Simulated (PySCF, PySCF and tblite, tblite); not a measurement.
**C5H6Br+: a path driven as rotation about a bond, and NMR exchange**

How fast is rotation about a bond in C5H6Br+ (`C=C[CH+]/C=C\Br`), and when do the exchanging lines merge?

Programs: PySCF 2.14.0 with density-fitted response routines of our own, and tblite 0.8.0. All values are computed, except where a source is named. Atoms count from 0 throughout.

## (1) The starting structure

12 atoms, charge 1, multiplicity 1; geometry from: force field or distance geometry start.

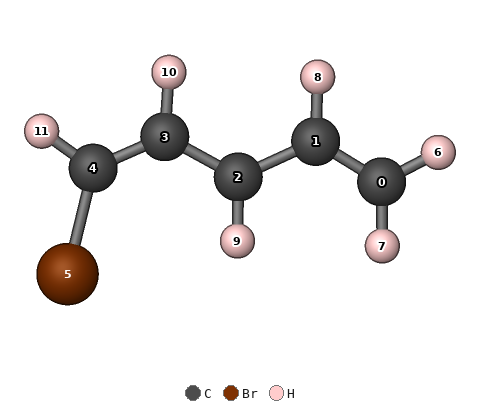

The starting geometry (carbon dark grey, bromine brown, hydrogen pink), atoms numbered.

## (2) GFN2-xTB relaxation, start minimum

The job: settings as JSON, then the geometry in Å.

```
{"job": {"xc": "GFN2-xTB", "basis": "xTB", "kind": "relax"}, "charge": 1, "multiplicity": 1}
C     -2.460100    -0.015900    -0.334300
C     -1.287400    -0.559200    -0.062400
C     -0.031200     0.169000    -0.088700
C      1.268600    -0.358900     0.191900
C      2.431800     0.292900     0.178400
Br     2.712200     2.078000    -0.250800
H     -3.375500    -0.604100    -0.294200
H     -2.564300     1.036200    -0.606500
H     -1.228700    -1.618600     0.221200
H     -0.110500     1.222100    -0.362100
H      1.290800    -1.422300     0.469300
H      3.355500    -0.219900     0.412500
```

The run is started by

```bash
> OMP_NUM_THREADS=1 python ens_run.py task.json out
```

The driver reads the study from task.json and runs its stages one after another.

The log of the run:

```text
step      E/eV     max force
  0    -470.67016    3.243
  1    -470.76057    2.124
  2    -470.81278    0.483
  3    -470.81945    0.229
  4    -470.82569    0.220
  5    -470.83058    0.183
  6    -470.83391    0.148
  7    -470.83692    0.153
  8    -470.83925    0.127
  9    -470.84082    0.104
 10    -470.84183    0.081
 11    -470.84255    0.070
 12    -470.84303    0.074
 13    -470.84330    0.049
 14    -470.84345    0.036
 15    -470.84355    0.025
 16    -470.84362    0.029
 17    -470.84367    0.026
 18    -470.84371    0.020
 19    -470.84374    0.019
 20    -470.84379    0.020
 21    -470.84385    0.026
 22    -470.84391    0.024
 23    -470.84397    0.028
 24    -470.84404    0.029
 25    -470.84411    0.025
 26    -470.84418    0.024
 27    -470.84424    0.020
 28    -470.84427    0.014
 29    -470.84428    0.010
 30    -470.84429    0.010
 31    -470.84430    0.010
 32    -470.84431    0.012
 33    -470.84432    0.009
 34    -470.84433    0.005
 35    -470.84433    0.007
 36    -470.84434    0.007
 37    -470.84434    0.004
 38    -470.84434    0.003
 39    -470.84434    0.002
```

The energy fell by 0.174 eV, and the atoms moved 0.05 Å (root mean square).

## (3) Relaxed scan, rotation

The job: settings as JSON, then the geometry in Å.

```
{"job": {"xc": "GFN2-xTB", "basis": "xTB", "coordinate": [["t", [0, 1, 2, 3], 0.25], ["t", [0, 1, 2, 9], 0.25], ["t", [8, 1, 2, 3], 0.25], ["t", [8, 1, 2, 9], 0.25]], "kind": "drive"}, "charge": 1, "multiplicity": 1}
C     -2.428286     0.000549    -0.333019
C     -1.233019    -0.571074    -0.046981
C     -0.032688     0.162969    -0.088842
C      1.213073    -0.387098     0.198814
C      2.402851     0.298001     0.167113
Br     2.609936     2.073339    -0.257319
H     -3.345470    -0.566537    -0.299645
H     -2.509508     1.042876    -0.604701
H     -1.183784    -1.618593     0.222483
H     -0.086744     1.212651    -0.360093
H      1.265387    -1.435308     0.470114
H      3.329452    -0.212461     0.406337
```

The log of the run:

```text
point  coordinate     E/eV
  0    104.500     -470.81579
  1    119.000     -470.73498
  2    133.700     -470.61126
  3    148.700     -470.46831
  4    164.100     -470.33992
  5    180.100     -470.28722
  6    195.900     -470.36198
  7    211.100     -470.49036
  8    225.900     -470.61170
  9    240.400     -470.69187
 10    255.000     -470.72275
 11    269.900     -470.72583
```

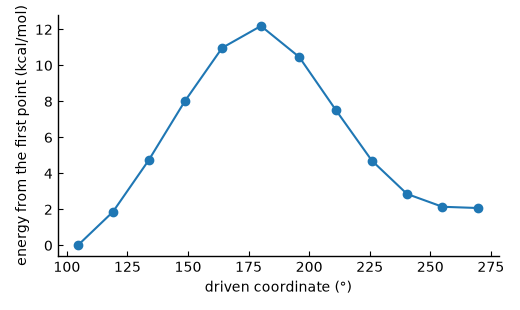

Energy along the scan.

## (4) Nudged elastic band, leg 1

The job, as its differences from that of step 3:

```diff
@@ -1,2 +1,2 @@
-{"job": {"xc": "GFN2-xTB", "basis": "xTB", "coordinate": [["t", [0, 1, 2, 3], 0.25], ["t", [0, 1, 2, 9], 0.25], ["t", [8, 1, 2, 3], 0.25], ["t", [8, 1, 2, 9], 0.25]], "kind": "drive"}, "charge": 1, "multiplicity": 1}
+{"job": {"xc": "GFN2-xTB", "basis": "xTB", "kind": "neb"}, "charge": 1, "multiplicity": 1}
 C     -2.428286     0.000549    -0.333019
```

The log of the run:

```text
image   E - E0 / eV
  0       0.0000
  1       0.0897
  2       0.3271
  3       0.5579
  4       0.3003
  5       0.1379
  6       0.1164
```

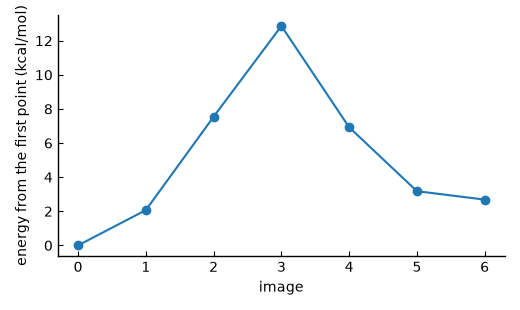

Energy along the band.

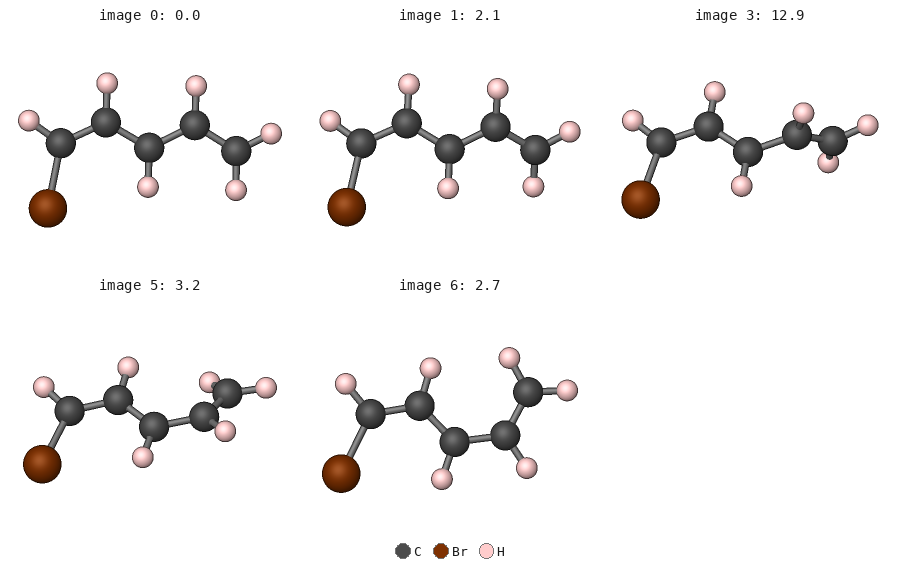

Images along the band, with energies in kcal/mol.

## (5) Saddle search, leg 1

The job: settings as JSON, then the geometry in Å.

```
{"job": {"xc": "GFN2-xTB", "basis": "xTB", "kind": "saddle"}, "charge": 1, "multiplicity": 1}
C     -2.305349    -0.314830    -0.577201
C     -1.340223    -0.251104     0.318014
C     -0.040629     0.350064     0.325761
C      1.126828    -0.313527    -0.008778
C      2.384359     0.251850     0.012438
Br     2.783679     1.975145     0.491303
H     -3.237709    -0.810703    -0.371428
H     -2.198801     0.131895    -1.552812
H     -1.506359    -0.709193     1.303085
H      0.028119     1.375114     0.686367
H      1.063532    -1.346097    -0.333448
H      3.242552    -0.338614    -0.293300
```

The log of the run:

```text
step      E/eV     max force
  0    -470.28644   0.0475
  1    -470.28721   0.0217
  2    -470.28722   0.0000
lowest wavenumbers (cm-1): -456.0 79.7 125.6 187.7 258.3 352.7
```

Point group C1; 1 imaginary mode, 456i cm⁻¹, carried by H8, H9, C3. Steps downhill from it reached both ends.

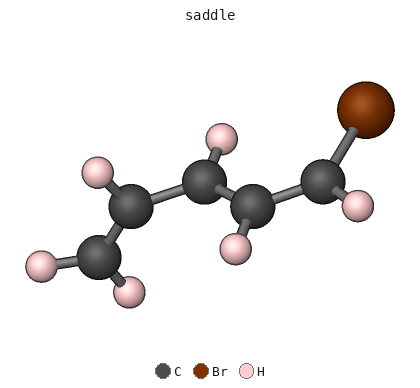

The saddle point.

## (6) Shieldings, start: CAM-B3LYP/pcSseg-1 in chloroform

The job: settings as JSON, then the geometry in Å.

```
{"job": {"kind": "nmr", "xc": "CAM-B3LYP", "basis": "pcSseg-1", "solvent": "chloroform", "pop": false}, "charge": 1, "multiplicity": 1}
C     -2.428286     0.000549    -0.333019
C     -1.233019    -0.571074    -0.046981
C     -0.032688     0.162969    -0.088842
C      1.213073    -0.387098     0.198814
C      2.402851     0.298001     0.167113
Br     2.609936     2.073339    -0.257319
H     -3.345470    -0.566537    -0.299645
H     -2.509508     1.042876    -0.604701
H     -1.183784    -1.618593     0.222483
H     -0.086744     1.212651    -0.360093
H      1.265387    -1.435308     0.470114
H      3.329452    -0.212461     0.406337
```

The log of the run:

```text
coarse grid: 48064 points
cycle   1  E = -2767.6891570309  dE = -9.547e-02  |g| = 7.889e-01  |ddm| = 3.294e+00
cycle   2  E = -2767.6916782552  dE = -2.521e-03  |g| = 5.420e-01  |ddm| = 7.308e-01
cycle   3  E = -2767.7340040968  dE = -4.233e-02  |g| = 1.714e-01  |ddm| = 4.357e-01
cycle   4  E = -2767.7414471358  dE = -7.443e-03  |g| = 4.976e-02  |ddm| = 1.482e-01
cycle   5  E = -2767.7418832105  dE = -4.361e-04  |g| = 5.850e-03  |ddm| = 3.903e-02
cycle   6  E = -2767.7418941090  dE = -1.090e-05  |g| = 3.776e-03  |ddm| = 9.943e-03
cycle   7  E = -2767.7418980348  dE = -3.926e-06  |g| = 6.855e-04  |ddm| = 3.776e-03
final grid: 101352 points
cycle   8  E = -2767.7418952035  dE = -1.841e-07  |g| = 6.515e-04  |ddm| = 1.472e-03
cycle   9  E = -2767.7418951969  dE =  6.544e-09  |g| = 7.773e-04  |ddm| = 1.188e-03
cycle  10  E = -2767.7418953320  dE = -1.351e-07  |g| = 6.270e-05  |ddm| = 5.548e-04
cycle  11  E = -2767.7418953363  dE = -4.233e-09  |g| = 4.918e-05  |ddm| = 1.873e-04
cycle  12  E = -2767.7418953374  dE = -1.174e-09  |g| = 5.771e-06  |ddm| = 1.138e-04
cycle  13  E = -2767.7418953375  dE = -2.456e-11  |g| = 2.754e-06  |ddm| = 1.861e-05
converged SCF energy = -2767.7418953375

GIAO shielding tensors (ppm)
atom      isotropic    diamagn.    paramagn.     s11        s22        s33       span
  0 C      -17.977     252.476    -270.454   -147.383    -66.633    160.084    307.467
  1 C       35.390     253.988    -218.598    -69.963     16.698    159.435    229.399
  2 C      -20.489     257.210    -277.699   -123.340    -86.033    147.905    271.246
  3 C       35.981     254.012    -218.031    -67.393     24.488    150.848    218.241
  4 C      -44.300     249.281    -293.580   -163.251   -104.429    134.780    298.031
  5 Br    1575.895    3121.728   -1545.833    691.669   1888.084   2147.933   1456.264
  6 H       22.782      26.589      -3.808     18.401     23.513     26.431      8.030
  7 H       22.977      29.093      -6.115     17.275     23.889     27.768     10.494
  8 H       23.813      30.573      -6.760     22.020     22.049     27.371      5.351
  9 H       22.077      31.680      -9.603     16.185     20.081     29.965     13.780
 10 H       23.509      30.618      -7.109     21.664     22.147     26.716      5.052
 11 H       21.545      26.113      -4.568     17.279     18.590     28.766     11.487
```

Run time: 17 s. Hardware: 1 thread of Intel Xeon 6975P-C, shared host; peak memory 0.88 GiB.

Key values: HOMO -10.42 eV, LUMO -4.56 eV.

## (7) Shieldings, saddle of leg 1: CAM-B3LYP/pcSseg-1 in chloroform

The job: settings as JSON, then the geometry in Å.

```
{"job": {"kind": "nmr", "xc": "CAM-B3LYP", "basis": "pcSseg-1", "solvent": "chloroform", "pop": false}, "charge": 1, "multiplicity": 1}
C     -2.308959    -0.322510    -0.571561
C     -1.338660    -0.242758     0.317461
C     -0.041950     0.363336     0.312773
C      1.123606    -0.307036    -0.014885
C      2.384727     0.249242     0.016547
Br     2.797863     1.953426     0.548253
H     -3.237305    -0.820089    -0.354166
H     -2.206241     0.104375    -1.556101
H     -1.493213    -0.699021     1.305112
H      0.027635     1.395912     0.651324
H      1.053978    -1.335864    -0.349738
H      3.238518    -0.339014    -0.305020
```

The log of the run:

```text
coarse grid: 48064 points
cycle   1  E = -2767.6443742180  dE = -3.638e-02  |g| = 8.254e-01  |ddm| = 3.280e+00
cycle   2  E = -2767.6534261941  dE = -9.052e-03  |g| = 5.745e-01  |ddm| = 8.616e-01
cycle   3  E = -2767.7076499370  dE = -5.422e-02  |g| = 1.510e-01  |ddm| = 4.615e-01
cycle   4  E = -2767.7130270189  dE = -5.377e-03  |g| = 5.382e-02  |ddm| = 1.378e-01
cycle   5  E = -2767.7135106453  dE = -4.836e-04  |g| = 8.624e-03  |ddm| = 4.119e-02
cycle   6  E = -2767.7135269572  dE = -1.631e-05  |g| = 4.960e-03  |ddm| = 1.148e-02
cycle   7  E = -2767.7135332898  dE = -6.333e-06  |g| = 6.995e-04  |ddm| = 4.930e-03
final grid: 101352 points
cycle   8  E = -2767.7135056973  dE = -9.619e-08  |g| = 6.166e-04  |ddm| = 1.452e-03
cycle   9  E = -2767.7135056810  dE =  1.626e-08  |g| = 7.303e-04  |ddm| = 9.405e-04
cycle  10  E = -2767.7135058048  dE = -1.238e-07  |g| = 7.550e-05  |ddm| = 4.885e-04
cycle  11  E = -2767.7135058067  dE = -1.884e-09  |g| = 2.835e-05  |ddm| = 7.987e-05
cycle  12  E = -2767.7135058075  dE = -8.208e-10  |g| = 1.473e-05  |ddm| = 9.335e-05
converged SCF energy = -2767.7135058075

GIAO shielding tensors (ppm)
atom      isotropic    diamagn.    paramagn.     s11        s22        s33       span
  0 C       57.453     252.132    -194.679    -47.061     41.475    177.946    225.007
  1 C       38.537     258.748    -220.211    -62.815     56.932    121.494    184.309
  2 C      -53.283     257.891    -311.173   -177.361   -132.944    150.457    327.818
  3 C       32.312     255.563    -223.251    -71.752     16.809    151.878    223.630
  4 C      -69.031     249.747    -318.778   -200.194   -142.869    135.968    336.162
  5 Br    1352.566    3120.955   -1768.389    402.398   1521.421   2133.880   1731.482
  6 H       25.432      27.285      -1.853     23.048     25.095     28.153      5.106
  7 H       25.800      30.281      -4.481     22.935     25.305     29.158      6.223
  8 H       24.383      28.330      -3.947     23.277     24.426     25.445      2.169
  9 H       20.689      29.822      -9.132     13.620     19.713     28.735     15.115
 10 H       23.323      31.028      -7.705     20.993     22.164     26.812      5.819
 11 H       20.654      25.907      -5.253     14.758     18.468     28.737     13.979
```

It took 17 s on 1 thread of Intel Xeon 6975P-C, shared host; peak memory 0.98 GiB.

This run: HOMO -10.68 eV, LUMO -4.69 eV.

## (8) Shieldings, end: CAM-B3LYP/pcSseg-1 in chloroform

The job: settings as JSON, then the geometry in Å.

```
{"job": {"kind": "nmr", "xc": "CAM-B3LYP", "basis": "pcSseg-1", "solvent": "chloroform", "pop": false}, "charge": 1, "multiplicity": 1}
C     -1.999767    -0.722183    -0.557814
C     -1.443497     0.042588     0.412841
C     -0.073476     0.376033     0.509338
C      0.945460    -0.040109    -0.342725
C      2.266103     0.313182    -0.204148
Br     2.965633     1.390163     1.109441
H     -3.058926    -0.928163    -0.554581
H     -1.433446    -1.152082    -1.369017
H     -2.085429     0.445168     1.186297
H      0.207157     1.020552     1.336489
H      0.714249    -0.687234    -1.178936
H      3.000983    -0.054166    -0.912436
```

The log of the run:

```text
coarse grid: 48064 points
cycle   1  E = -2767.6843420876  dE = -9.533e-02  |g| = 7.877e-01  |ddm| = 3.346e+00
cycle   2  E = -2767.6884136158  dE = -4.072e-03  |g| = 5.333e-01  |ddm| = 7.316e-01
cycle   3  E = -2767.7287057262  dE = -4.029e-02  |g| = 1.694e-01  |ddm| = 4.307e-01
cycle   4  E = -2767.7359217940  dE = -7.216e-03  |g| = 4.920e-02  |ddm| = 1.468e-01
cycle   5  E = -2767.7363520795  dE = -4.303e-04  |g| = 5.627e-03  |ddm| = 3.831e-02
cycle   6  E = -2767.7363622000  dE = -1.012e-05  |g| = 3.880e-03  |ddm| = 9.997e-03
cycle   7  E = -2767.7363663263  dE = -4.126e-06  |g| = 7.075e-04  |ddm| = 3.802e-03
final grid: 101352 points
cycle   8  E = -2767.7363330772  dE = -2.230e-07  |g| = 6.245e-04  |ddm| = 1.859e-03
cycle   9  E = -2767.7363330851  dE = -7.903e-09  |g| = 7.392e-04  |ddm| = 1.110e-03
cycle  10  E = -2767.7363332058  dE = -1.207e-07  |g| = 6.909e-05  |ddm| = 4.999e-04
cycle  11  E = -2767.7363332106  dE = -4.851e-09  |g| = 5.331e-05  |ddm| = 1.957e-04
cycle  12  E = -2767.7363332121  dE = -1.506e-09  |g| = 6.223e-06  |ddm| = 1.226e-04
cycle  13  E = -2767.7363332122  dE = -2.365e-11  |g| = 3.189e-06  |ddm| = 2.152e-05
converged SCF energy = -2767.7363332122

GIAO shielding tensors (ppm)
atom      isotropic    diamagn.    paramagn.     s11        s22        s33       span
  0 C       -7.155     255.126    -262.281   -139.148    -54.949    172.633    311.781
  1 C       40.508     252.911    -212.402    -76.734     31.115    167.144    243.878
  2 C      -16.691     256.093    -272.784   -128.283    -80.749    158.958    287.240
  3 C       40.805     256.432    -215.627    -67.910     25.083    165.241    233.151
  4 C      -42.486     248.701    -291.186   -160.745   -100.823    134.111    294.856
  5 Br    1590.492    3121.288   -1530.797    686.836   1919.056   2165.584   1478.748
  6 H       22.969      26.468      -3.498     18.784     23.426     26.699      7.915
  7 H       22.748      30.706      -7.958     17.691     22.942     27.611      9.919
  8 H       23.809      28.901      -5.092     21.721     22.603     27.103      5.381
  9 H       21.883      30.335      -8.451     16.742     19.229     29.679     12.937
 10 H       23.070      32.317      -9.247     20.809     21.483     26.917      6.108
 11 H       21.600      26.588      -4.987     17.306     18.500     28.995     11.689
```

Wall time 18 s (1 thread of Intel Xeon 6975P-C, shared host); peak memory 0.97 GiB.

This run: HOMO -10.42 eV, LUMO -4.60 eV.

## (9) Kinetics and line shapes

The job: settings as JSON, then the geometry in Å.

```
{"job": {"smiles": "C=C[CH+]/C=C\\Br", "charge": 1, "mult": 1, "motion": "rotation", "what": "allyl or dienyl ion", "atoms": [1, 2], "drives": [{"terms": [["t", [0, 1, 2, 3], 0.25], ["t", [0, 1, 2, 9], 0.25], ["t", [8, 1, 2, 3], 0.25], ["t", [8, 1, 2, 9], 0.25]], "by": 180, "n": 12}], "study": "path", "level": {"kind": "nmr", "xc": "CAM-B3LYP", "basis": "pcSseg-1", "solvent": "chloroform"}, "fields": [270, 300, 500], "first": 3, "seed": 10, "kind": "path"}, "charge": 1, "multiplicity": 1}
C     -2.428286     0.000549    -0.333019
C     -1.233019    -0.571074    -0.046981
C     -0.032688     0.162969    -0.088842
C      1.213073    -0.387098     0.198814
C      2.402851     0.298001     0.167113
Br     2.609936     2.073339    -0.257319
H     -3.345470    -0.566537    -0.299645
H     -2.509508     1.042876    -0.604701
H     -1.183784    -1.618593     0.222483
H     -0.086744     1.212651    -0.360093
H      1.265387    -1.435308     0.470114
H      3.329452    -0.212461     0.406337
```

The log of the run:

```text
stationary points (kcal/mol above the start)
  n  kind          group   xTB      DFT    lowest mode
  0  minimum      Cs       0.00     0.00     105.6
  1  saddle       C1      12.85    17.80    -456.0
  2  minimum      Cs       2.68     3.37      24.1

GFN2-xTB energies: T/K, barrier G, reaction G (kcal/mol), k forward, k back (1/s)
 150.00    11.53     2.46   9.91e-05      0.374
 200.00    11.58     2.41       1.87        805
 250.00    11.64     2.37        702   8.29e+04
 298.15    11.70     2.34   3.28e+04   1.69e+06
 350.00    11.79     2.30   6.37e+05   1.74e+07
 400.00    11.87     2.27   5.42e+06   9.43e+07
 500.00    12.07     2.22    1.1e+08   1.03e+09

CAM-B3LYP/pcSseg-1 + D3(BJ), IEF-PCM chloroform energies: T/K, barrier G, reaction G (kcal/mol), k forward, k back (1/s)
 150.00    16.49     3.14   5.92e-12   2.24e-07
 200.00    16.53     3.10   7.13e-06     0.0173
 250.00    16.59     3.06     0.0325       15.3
 298.15    16.66     3.02       7.61   1.25e+03
 350.00    16.74     2.99        511   3.75e+04
 400.00    16.83     2.96   1.06e+04   4.37e+05
 500.00    17.03     2.91   7.48e+05    1.4e+07
```

Barriers by level (kcal/mol; entropies in cal/(mol K)). Zero-point and thermal terms come from xTB in every row. ΔG‡ leaves symmetry out; the rate counts equivalent paths (a factor of 2); effective ΔG‡, where given, is the barrier that would give that rate by Eyring's equation alone:

```
                                          level    ΔE‡  with zero-point    ΔH‡   ΔS‡  ΔG‡ (298 K)  ΔE of reaction  k at 298 K (1/s)  effective ΔG‡
                                       GFN2-xTB  12.85            11.48  11.28  -1.4        11.70            2.68           3.3e+04          11.29
CAM-B3LYP/pcSseg-1 + D3(BJ), IEF-PCM chloroform  17.81            16.44  16.24  -1.4        16.66            3.37               7.6          16.25
```

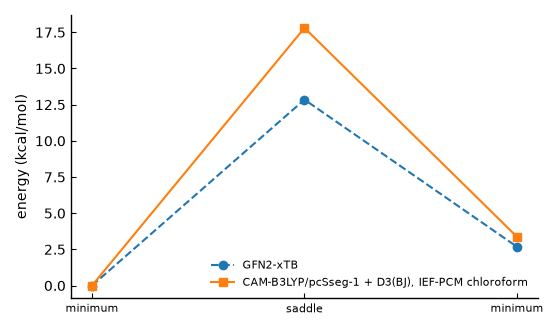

The xTB stationary points, at both levels.

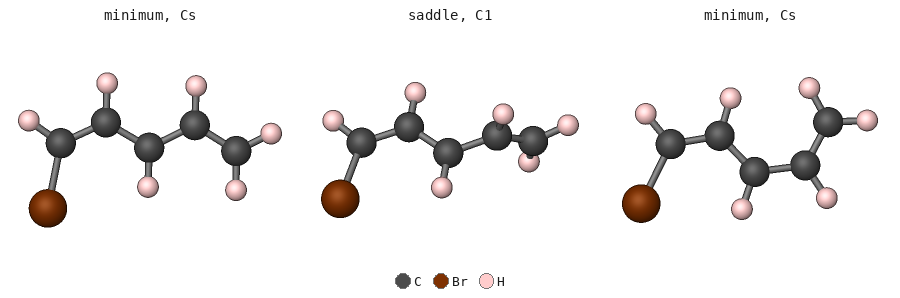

The stationary points in order.

Sites that the driver pairs across this motion, and where their lines would merge (no couplings; faster rotations or exchange between molecules can average them sooner):

```
nucleus        sites: shielding (ppm)  proton frequency (MHz)  spread (Hz)  coalescence (K)  lines at 298 K
    13C     C0: -18.0; C0 (end): -7.2                     500         1361        not given               –
    13C      C1: 35.4; C1 (end): 40.5                     500          644        not given               –
    13C      C3: 36.0; C3 (end): 40.8                     500          607        not given               –
    13C    C2: -20.5; C2 (end): -16.7                     500          478        not given               –
    13C    C4: -44.3; C4 (end): -42.5                     500          228        not given               –
     1H  H10: 23.51; H10 (end): 23.07                     500          220        not given               –
     1H    H7: 22.98; H7 (end): 22.75                     500          115        not given               –
     1H    H9: 22.08; H9 (end): 21.88                     500           97        not given               –
```

A dash: the driver gave no coalescence for this row (it judged the minor form too scarce).

Rows that set an atom against itself at the end compare its shielding in the two forms.

## (10) Results

| quantity | value |
| --- | --- |
| barrier (CAM-B3LYP/pcSseg-1 + D3(BJ), IEF-PCM chloroform) | ΔE‡ 17.8, ΔG‡(298 K) 16.7 kcal/mol |
| barrier (GFN2-xTB) | ΔE‡ 12.8 kcal/mol |
| rate at 298 K | 7.6 s⁻¹ |
| end of the path | 3.4 kcal/mol from the start |

**Reading.** The barrier is 17.8 kcal/mol at the DFT level (xTB: 12.8); with thermal terms and the count of paths the DFT value gives a rate of 7.6 s⁻¹ at 298 K. An error of 1.4 kcal/mol changes that rate tenfold.
